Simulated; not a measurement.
Si$_{3}$C: single-point calculation

The run: single-point calculation of Si$_{3}$C (P-6m2, 4 atoms in the cell). Method and program: DFT, b3-lyp, plane waves, PAW.

The structure was made by a generator, so it may or may not be a known phase.

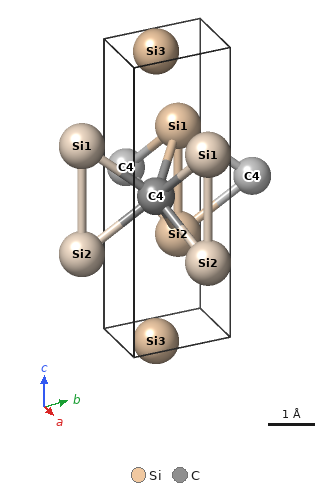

**Figure 1.** The input geometry (ball-and-stick view of the cell of the calculation, seen slightly off an axis; neighbours outside the cell are drawn fainter; atoms are numbered from 1 in the order of the input).

**Input file**
```yaml
crystal:
  lattice:
    - [2.9040053532, 0.0, 0.0]
    - [-1.4520026766, 2.5149424086, 0.0]
    - [0.0, 0.0, 6.5489231108]
  atoms:
    - { symbol: Si, position: [0.3333333333, 0.6666666667, 0.686399718] }
    - { symbol: Si, position: [0.3333333333, 0.6666666667, 0.313600282] }
    - { symbol: Si, position: [0.6666666667, 0.3333333333, 0.0] }
    - { symbol: C, position: [0.6666666667, 0.3333333333, 0.5] }
basis:
  ecutwfc: 420
kpoints:
  mp_grid: { grid: [18, 18, 8] }
hamiltonian:
  xc: b3-lyp
scf:
  occupations: { method: gaussian, width: 0.1 }
  max_iter: 50
output:
  forces: true
  eigenvalues: true
  stress: true
```

Run on 1 thread of Intel Xeon @ 2.70GHz, 189 GiB of memory available, shared host.

Run as:
```bash
dft run input.yaml --threads 1 --pin off --max-ram 2560MiB --backend cpu --events-out ev --progress --plain --runs-dir out
```

**Log**
```
Error: YAML parse error: error: line 16 column 7: hamiltonian.xc: unknown variant `b3-lyp`, expected one of `lda`, `lda-pw`, `pw92`, `pbe`, `pbesol`, `rpbe`, `revpbe`, `blyp`, `pbe0`, `revpbe0`, `b3lyp`, `b3lyp5`, `hse06`, `wpbeh`, `hiss`, `lc_wpbe`, `cam_b3lyp`, `hf`, `r2scan`, `r2scanh`, `r2scan0`, `r2scan50`
  --> <input>:16:7
   |
14 |   mp_grid: { grid: [18, 18, 8] }
15 | hamiltonian:
16 |   xc: b3-lyp
   |       ^ hamiltonian.xc: unknown variant `b3-lyp`, expected one of `lda`, `lda-pw`, `pw92`, `pbe`, `pbesol`, `rpbe`, `revpbe`, `blyp`, `pbe0`, `revpbe0`, `b3lyp`, `b3lyp5`, `hse06`, `wpbeh`, `hiss`, `lc_wpbe`, `cam_b3lyp`, `hf`, `r2scan`, `r2scanh`, `r2scan0`, `r2scan50`
17 | scf:
18 |   occupations: { method: gaussian, width: 0.1 }
   |
```

**Outcome**

| quantity | value |
| --- | --- |
| outcome | refused by the program |
| space group (tolerance 0.01 Å) | P-6m2 (187) |

**What went wrong**

The input was spoiled on purpose: an unknown functional (`hamiltonian.xc`). The program refused the input: “YAML parse error: error: line 16 column 7: hamiltonian.xc: unknown variant `b3-lyp`, expected one of `lda`, `lda-pw`, `pw92`, `pbe`, `pbesol`, `rpbe`, `revpbe`, `blyp`, `pbe0`, `revpbe0`, `b3lyp`, `b3lyp5`, `hse06`, `wpbeh`, `hiss`, `lc_wpbe`, `cam_b3lyp`, `hf`, `r2scan`, `r2scanh`, `r2scan0`, `r2scan50` …”

Timing: the run behind this (4 atoms in its input) lasted 0.03 s of wall time on one thread of Intel Xeon at 2.7 GHz. The machine was shared, and the program was a development build.
